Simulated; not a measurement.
# TiMoAs2: further runs on a relaxed guess

This session takes a relaxed cell of TiMoAs2 and sets out to compute bands, density of states and charges, tighten the relaxation, compute its phonons and see how the gap depends on the functional.

Computed with an electronic-structure code (DFT PBE, scalar-relativistic, plane waves, PAW, unless a step names another level, unless a step's input says otherwise).

1 further run of the same task is left out (set aside as unsound or not needed).

### 1 The structure to begin with

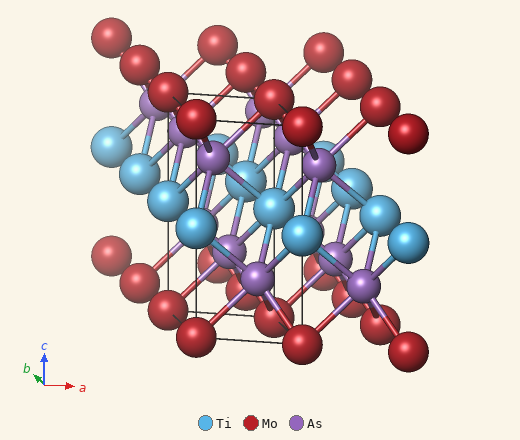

The starting structure, seen slightly off an axis (titanium blue, molybdenum red, arsenic purple). 2×3×1 cells are drawn. Atoms on the faces are drawn again on the opposite ones.

Structure file:

```xyz
4
Lattice="3.3411 0.0000 0.0000 -1.6705 2.8934 0.0000 0.0000 0.0000 6.8585" Properties=species:S:1:pos:R:3 pbc="T T T"
Ti    0.0000    0.0000    3.4293
Mo    0.0000    0.0000    0.0000
As    0.0000    1.9290    5.1513
As    1.6705    0.9645    1.7073
```

It is the end of an earlier relaxation with the same method, from a generated guess; it needn't be the stable form of this composition. At a tolerance of 0.05 Å it has space group P-3m1 (No. 164); it has 16.58 Å³/atom, an uncorrected energy of -0.54 eV/atom over the elements.

### 2 Electronic structure at the relaxed geometry

input.yaml

```yaml
crystal:
  lattice:
    - [3.3410588021, 0.0, 0.0]
    - [-1.6705294011, 2.8934417982, 0.0]
    - [0.0, 0.0, 6.8585148]
  atoms:
    - { symbol: Ti, position: [0.0, 0.0, 0.5] }
    - { symbol: Mo, position: [0.0, 0.0, 0.0] }
    - { symbol: As, position: [0.3333333333, 0.6666666667, 0.751074] }
    - { symbol: As, position: [0.6666666667, 0.3333333333, 0.248926] }
basis:
  ecutwfc: 420
kpoints:
  mp_grid: { grid: [18, 18, 8] }
  band_path:
    path:
      - [[0.0, 0.0, 0.0], [0.5, 0.0, 0.0], [0.33333333, 0.33333333, 0.0], [0.0, 0.0, 0.0], [0.0, 0.0, 0.5], [0.5, 0.0, 0.5], [0.33333333, 0.33333333, 0.5], [0.0, 0.0, 0.5]]
      - [[0.5, 0.0, 0.5], [0.5, 0.0, 0.0]]
      - [[0.33333333, 0.33333333, 0.5], [0.33333333, 0.33333333, 0.0]]
    npoints: 14
hamiltonian:
  xc: pbe
scf:
  occupations: { method: gaussian, width: 0.1 }
  n_extra_bands: 10
output:
  forces: true
  stress: true
  eigenvalues: true
  populations: true
  dos: { projected: true, de: 0.02, nscf_kmesh: { grid: [22, 22, 10] } }
  bader: true
  write_density: true
  write_potential: true
  elf: true
  volumetric_format: npy
```

Launch:

```sh
> dft run input.yaml --threads 1 --pin off --max-ram 3072MiB --backend cpu --events-out ev --progress --plain --runs-dir out
```

Output:

```text
Warning: RAYON_NUM_THREADS=1 ignored (pool sized by the plan → 1); use --threads N
scf.n_extra_bands = 10 over 28 filled bands (N_el = 56.0): the run solves 38 bands
Engine: dft, x86_64-unknown-linux-gnu
Pseudopotentials: kind: paw
Pseudopotential: Ti, paw, valence charge 12, recommended cutoff 420 eV (normal), Ti.paw
Pseudopotential: Mo, paw, valence charge 14, recommended cutoff 420 eV (normal), Mo.paw
Pseudopotential: As, paw, valence charge 15, recommended cutoff 420 eV (normal), As.paw
Functional definition: PBE
  parameter kappa = 0.804
  parameter beta = 0.06672455060314922
  exchange = pbe_x(kappa = kappa, mu = beta*pi^2/3)
  correlation = pbe_c(beta = beta)
Crystal: 4 atoms, lattice volume = 66.302 Å³
Basis set: ecut = 420 eV, 1283 PW (Γ), exchange–correlation on 48×48×96 points (8 copies of the dense FFT grid, shifted against one another)
Bands: 38, of which v1, the nominal top of the filled ones, is band 28 counted from 1 (27 counted from 0)
Symmetry: 12 space group operations
Space group: P-3m1 (ITA 164), of the structure as read, at distance tolerance 4.0e-5 Å
k-points: 266 of 2592
Non-local potential: Ti, projectors of the file, l = 0: 3, l = 1: 2, l = 2: 3, l = 3: 1
Non-local potential: Mo, projectors of the file, l = 0: 3, l = 1: 2, l = 2: 2, l = 3: 1
Non-local potential: As, projectors of the file, l = 0: 2, l = 1: 2, l = 2: 3, l = 3: 1
PAW form: soft (Blöchl's): semilocal exchange-correlation on the pseudo side does not see the compensation charge
PAW one-centre angular grid: Ti, 590 points (default); XC on 64 Gauss nodes
PAW one-centre angular grid: Mo, 590 points (default); XC on 64 Gauss nodes
PAW one-centre angular grid: As, 590 points (default); XC on 64 Gauss nodes
Initial density: superposition of atomic densities (neutral atoms: chi_scale 0, normalization atom), corrected by the library's trained network
Initial wavefunctions: pseudopotential atomic-orbital guess
Functional: x = pbe(κ = 0.804, μ = 0.2195149727645171), c = pbe(β = 0.06672455060314922)
SCF iter   1: F=—  HF=-17170.136726 eV  |F-HF|=—  |Δ(HF+E_count)|=         —  Δρ=5.72e-3  dr2=1.65e-2  ethr=1.77e-3  ⟨swp⟩=5.4  Hψ=36052  notcnv=0  defer=21
preconditioner: auto → Kerker (q_TF=auto, 2.653 Å⁻¹)  [metal: Δε(μ)=0.007 eV  Ē_g=8.009 eV  σ=0.100 eV  W_gap=0.04  n_scr=22 (ndim 8)  ℏωp=20.4 eV  f_vac=0.000  D(μ)=1.76/eV (n_scr^D=10)]
SCF iter   2: F=—  HF=-17170.137107 eV  |F-HF|=—  |Δ(HF+E_count)|=   3.80e-4  Δρ=3.23e-3  dr2=6.29e-3  ethr=2.94e-5  ⟨swp⟩=2.0  Hψ=13711  notcnv=0  defer=25
SCF iter   3: F=—  HF=-17170.136426 eV  |F-HF|=—  |Δ(HF+E_count)|=   6.81e-4  Δρ=3.94e-4  dr2=2.43e-4  ethr=1.12e-5  ⟨swp⟩=2.0  Hψ=10972  notcnv=0  defer=25
SCF iter   4: F=—  HF=-17170.136410 eV  |F-HF|=—  |Δ(HF+E_count)|=   1.57e-5  Δρ=1.49e-4  dr2=2.48e-5  ethr=4.34e-7  ⟨swp⟩=2.4  Hψ=15902  notcnv=0  defer=25
SCF iter   5: F=—  HF=-17170.136408 eV  |F-HF|=—  |Δ(HF+E_count)|=   2.58e-6  Δρ=6.24e-5  dr2=4.11e-6  ethr=4.43e-8  ⟨swp⟩=2.0  Hψ=16020  notcnv=0  defer=25
SCF iter   6: F=—  HF=-17170.136406 eV  |F-HF|=—  |Δ(HF+E_count)|=   1.29e-6  Δρ=2.15e-5  dr2=2.45e-7  ethr=7.34e-9  ⟨swp⟩=2.0  Hψ=16355  notcnv=0  defer=25
SCF iter   7: F=-17170.136406 eV  HF=-17170.136406 eV  |F-HF|=1.00e-9  |Δ(HF+E_count)|=   6.95e-8  Δρ=3.64e-6  dr2=7.79e-9  ethr=1.79e-10  ⟨swp⟩=10.6  Hψ=57392  notcnv=0
SCF 1 converged in 7 iterations: F = -17170.136406 eV  dr2 = 7.79e-9
NSCF: frozen V_eff on 129 k-points
NSCF: frozen V_eff on 472 k-points
SCF converged after 7 iterations
Free energy (F): -17170.136406 eV
Harris-Foulkes:  -17170.136406 eV  (|F-HF|=1.00e-9)
Internal energy: -17170.127408 eV  (E = F + TS)
E sigma→0 (E₀):  -17170.131907 eV
Entropy (-TS):   -0.008998 eV (-2.250 meV/atom)
Fermi energy:    15.671276 eV
--- Per-component energies (eV) ---
  E_band       = -572.162726
  E_kinetic    = 924.348438
  E_local      = -4510.021579  (includes V_loc(G=0)·N_el)
  E_nonlocal   = -1188.096871
  E_hartree    = 2284.240930
  E_xc         = -441.766521
  E_vxc        = -512.944791  (∫ρ·V_xc dr)
  E_paw        = -7921.431509  (= ΣΔE_a)
  E_vpaw       = 146.070629  (= ΣTr[D̂ρ^β])
  E_aug_tail   = 0.000186  (compensation charges beyond the density's cutoff)
  E_ewald      = -6317.400483
  E_smearing   = -0.008998  (= −TS)
  E_closure    = 0.000000  (closes the sum)
  Σ components = -17170.136406   (vs F -17170.136406, Δ=0.00e0)
--- Forces (eV/Å), atoms counted from 1 ---
  atom   1  Ti     0.00000000     0.00000000     0.00000000
  atom   2  Mo     0.00000000     0.00000000     0.00000000
  atom   3  As     0.00000000    -0.00000000    -0.00103820
  atom   4  As    -0.00000000     0.00000000     0.00103820
  max |Σ_I F_I| component: 4.63e-18 eV/Å
--- Stress (GPa, compression-positive) ---
       -0.005441       0.000000       0.000000
        0.000000      -0.005441       0.000000
        0.000000      -0.000000       0.035173
  P = ⅓ Tr σ = 0.0081 GPa (0.081 kbar)
--- Band table (eV; the first three rows and the last of 266) ---
  k-point 0: bands = ["-45.4765", "-41.2063", "-19.9520", "-19.9520", "-19.9013", "-19.9013", "-19.8986", "-19.8986", "-19.8872", "-19.8872", "-19.8691", "-19.8681", "-19.6488", "-19.4057", "-19.4057", "-17.5444", "-17.4142", "-17.4142", "2.3344", "3.9174", "8.9883", "13.1419", "13.1419", "13.1804", "14.6690", "15.0639", "15.0639", "15.7239", "15.7239", "16.9468", "16.9468", "17.1124", "17.6826", "17.6826", "21.6336", "21.6336", "21.8530", "21.9186"]
  k-point 1: bands = ["-45.4765", "-41.2063", "-19.9521", "-19.9521", "-19.9020", "-19.9020", "-19.8976", "-19.8976", "-19.8874", "-19.8874", "-19.8690", "-19.8682", "-19.6486", "-19.4057", "-19.4057", "-17.5447", "-17.4142", "-17.4142", "2.3787", "3.8321", "9.1364", "12.9562", "13.1697", "13.1697", "14.7699", "15.0617", "15.0617", "15.6091", "15.6091", "16.8577", "16.8577", "17.0135", "17.9524", "17.9524", "21.4990", "21.4990", "21.9314", "22.1768"]
  k-point 2: bands = ["-45.4765", "-41.2063", "-19.9522", "-19.9522", "-19.9030", "-19.9030", "-19.8958", "-19.8958", "-19.8881", "-19.8881", "-19.8690", "-19.8682", "-19.6481", "-19.4057", "-19.4057", "-17.5455", "-17.4143", "-17.4143", "2.5084", "3.6091", "9.5437", "12.4109", "13.2434", "13.2434", "14.9898", "15.0285", "15.0285", "15.3916", "15.3916", "16.7427", "16.7427", "16.7621", "18.5188", "18.5188", "21.1230", "21.1230", "22.2085", "22.8085"]
  k-point 265: bands = ["-45.4549", "-41.1887", "-20.0223", "-19.9596", "-19.9596", "-19.9038", "-19.8940", "-19.8940", "-19.8916", "-19.8910", "-19.8642", "-19.8642", "-19.5496", "-19.5496", "-19.4651", "-17.5208", "-17.5208", "-17.4954", "5.1276", "5.1276", "10.7484", "10.7484", "11.0731", "11.5972", "11.9225", "11.9225", "15.0053", "15.0053", "16.8710", "17.5362", "17.5362", "17.7734", "18.0166", "18.0166", "21.0056", "21.0056", "22.5215", "22.5215"]
--- Löwdin populations: 4 sites ---
  site symbol       q [e]
     0     Ti     11.5483
     1     Mo     13.8756
     2     As     15.1701
     3     As     15.1701
  spilling = 0.004213 (of n_electrons = 56.000000)
--- Bader charges: 4 sites ---
  site symbol  charge [e]  shift [e]
     0     Ti      1.2357     0.0015
     1     Mo      0.7026     0.0000
     2     As     -0.9691     0.0008
     3     As     -0.9692     0.0008
  estimated error of the sums over rays = 7.2e-4 e
```

It took 2.3 min on 1 thread of Intel Xeon Platinum 8259CL at 2.50GHz (Skylake/Cascade Lake), shared host; peak memory 1 GiB.

By site:

| atom | Löwdin electrons | Bader charge (e) | Bader volume (Å³) |
| --- | --- | --- | --- |
| Ti1 | 11.55 | +1.24 | 11.0 |
| Mo2 | 13.88 | +0.70 | 15.2 |
| As3 | 15.17 | -0.97 | 20.0 |
| As4 | 15.17 | -0.97 | 20.0 |

The Löwdin counts miss 0.24 of the 56 electrons, which the atomic orbitals do not span, so they are no charges.

bands.tsv at the labelled points (eV, zero at the Fermi level; the bands nearest the Fermi level):

```tsv
point	band 25	band 26	band 27	band 28	band 29	band 30	band 31	band 32
Γ	-1.00	-0.61	-0.61	0.05	0.05	1.28	1.28	1.44
M	-2.86	-2.36	-0.97	-0.22	0.60	1.30	1.73	2.23
K	-3.71	-2.94	-0.35	-0.35	0.99	0.99	1.08	2.05
Γ	-1.00	-0.61	-0.61	0.05	0.05	1.28	1.28	1.44
A	-0.83	-0.83	-0.41	-0.41	-0.32	0.65	0.97	0.97
L	-2.66	-2.08	-1.54	-0.65	1.30	1.66	2.22	2.30
H	-3.75	-3.75	-0.67	-0.67	1.20	1.86	1.86	2.10
A	-0.83	-0.83	-0.41	-0.41	-0.32	0.65	0.97	0.97
L	-2.66	-2.08	-1.54	-0.65	1.30	1.66	2.22	2.30
M	-2.86	-2.36	-0.97	-0.22	0.60	1.30	1.73	2.23
H	-3.75	-3.75	-0.67	-0.67	1.20	1.86	1.86	2.10
K	-3.71	-2.94	-0.35	-0.35	0.99	0.99	1.08	2.05
```

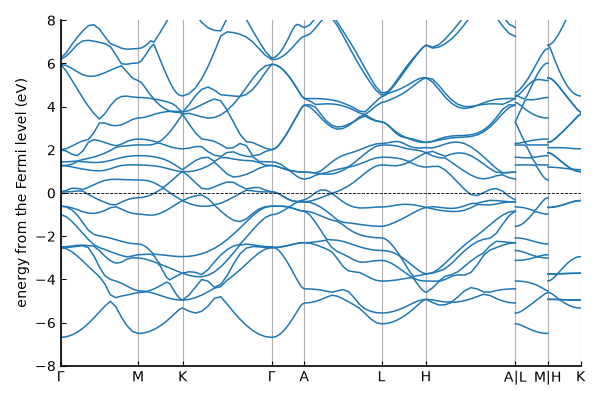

Bands along the path. Deeper bands lie below the window drawn.

Counts of states by energy window (eV from the Fermi level), total and by projection:

| from | to | total | Ti 3d | Mo 4d | As 4p |
| --- | --- | --- | --- | --- | --- |
| -6 | -5 | 1.87 | 0.11 | 0.36 | 1.12 |
| -5 | -4 | 2.27 | 0.20 | 0.53 | 1.33 |
| -4 | -3 | 3.34 | 0.39 | 0.89 | 1.88 |
| -3 | -2 | 3.48 | 0.52 | 1.40 | 1.45 |
| -2 | -1 | 1.31 | 0.31 | 0.55 | 0.40 |
| -1 | 0 | 3.43 | 1.40 | 1.35 | 0.49 |
| 0 | 1 | 2.26 | 1.06 | 0.89 | 0.21 |
| 1 | 2 | 4.51 | 1.75 | 1.87 | 0.62 |
| 2 | 3 | 3.65 | 2.19 | 0.46 | 0.70 |
| 3 | 4 | 2.34 | 0.80 | 0.43 | 0.71 |

The solved bands begin to run out at 4.6 eV, so nothing above is shown.

Below -6 eV lie 40 or so more states.

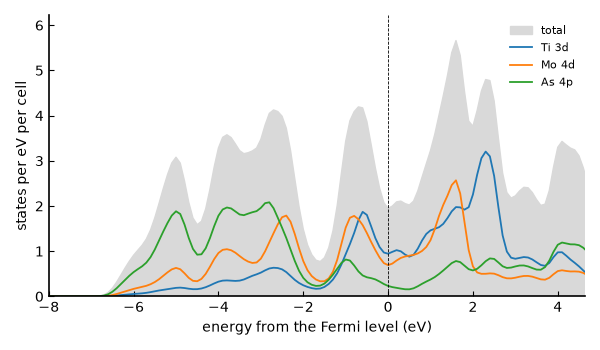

Total and projected density of states, smoothed over about 0.40 eV.

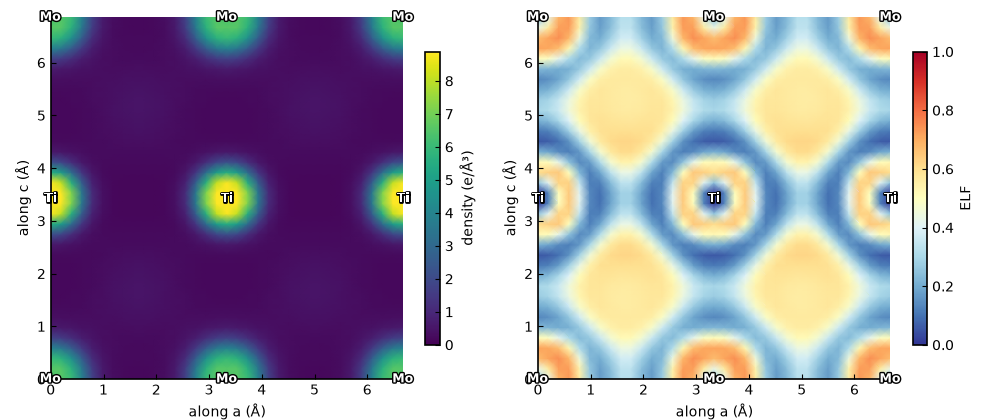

Density (left) and ELF (right) in a lattice plane of the grid's cell (edges 3.34 and 6.86 Å, at 0.000 of the third edge), which holds Ti and Mo. Only atoms in the plane are labelled; the density scale stops at 8.89 e/Å³. Both are smooth fields of the valence electrons: close to the nuclei they are not physical.

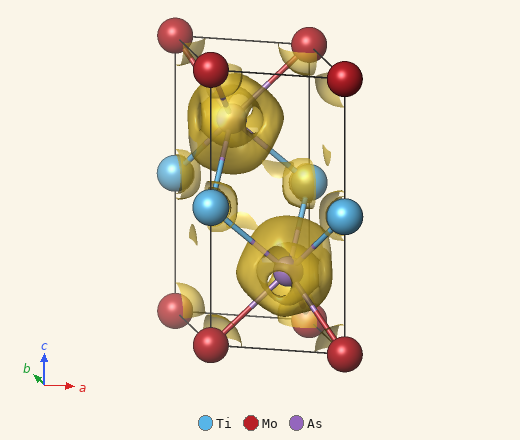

Surface of ELF = 0.60, drawn in one cell.

The highest ELF values outside the cores: 0.68 beside As, off the lines to its neighbours, 1.1 Å from As; 0.66 on the As–Mo line, 1.0 Å from As.

### 3 Variant: occupations.width 0.01

input.yaml

```yaml
crystal:
  lattice:
    - [3.3410588021, 0.0, 0.0]
    - [-1.6705294011, 2.8934417982, 0.0]
    - [0.0, 0.0, 6.8585148]
  atoms:
    - { symbol: Ti, position: [0.0, 0.0, 0.5] }
    - { symbol: Mo, position: [0.0, 0.0, 0.0] }
    - { symbol: As, position: [0.3333333333, 0.6666666667, 0.751074] }
    - { symbol: As, position: [0.6666666667, 0.3333333333, 0.248926] }
basis:
  ecutwfc: 420
kpoints:
  mp_grid: { grid: [18, 18, 8] }
hamiltonian:
  xc: pbe
scf:
  occupations: { method: gaussian, width: 0.01 }
output:
  forces: true
  eigenvalues: true
  stress: true
```

Launch:

```sh
> dft run input.yaml --threads 1 --pin off --max-ram 3072MiB --backend cpu --events-out ev --progress --plain --runs-dir out
```

Output (excerpt; [...] marks lines left out):

```text
Warning: RAYON_NUM_THREADS=1 ignored (pool sized by the plan → 1); use --threads N
[...]
[... 5 set-up lines as earlier in the session ...]
[...]
Crystal: 4 atoms, lattice volume = 66.302 Å³
[...]
--- Forces (eV/Å), atoms counted from 1 ---
  atom   1  Ti    -0.00000000     0.00000000     0.00000000
  atom   2  Mo     0.00000000    -0.00000000     0.00000000
  atom   3  As     0.00000000    -0.00000000    -0.00419781
  atom   4  As    -0.00000000     0.00000000     0.00419781
[...]
--- Stress (GPa, compression-positive) ---
       -0.034040      -0.000000       0.000000
        0.000000      -0.034040       0.000000
        0.000000      -0.000000       0.046875
  P = ⅓ Tr σ = -0.0071 GPa (-0.071 kbar)
--- Band table (eV; the first three rows and the last of 266) ---
[...]
```

Run time: 35 s. Hardware: 1 thread of Intel Xeon Platinum 8259CL at 2.50GHz (Skylake/Cascade Lake), shared host; peak memory 0.74 GiB.

| run | ending | energy change | pressure (GPa) | gap (eV) | force (eV/Å) | cycles | time |
| --- | --- | --- | --- | --- | --- | --- | --- |
| step 2 | converged | 0 | 0.0 | 0.00 | 0.00 | 7 | 2.3 min |
| variant | converged | -0.1 meV/atom (σ→0) | 0.0 | 0.00 | 0.00 | 7 | 35 s |

Changing the smearing hardly moves the energy: -0.1 meV/atom.

(Part 1 of 3 ends here.)
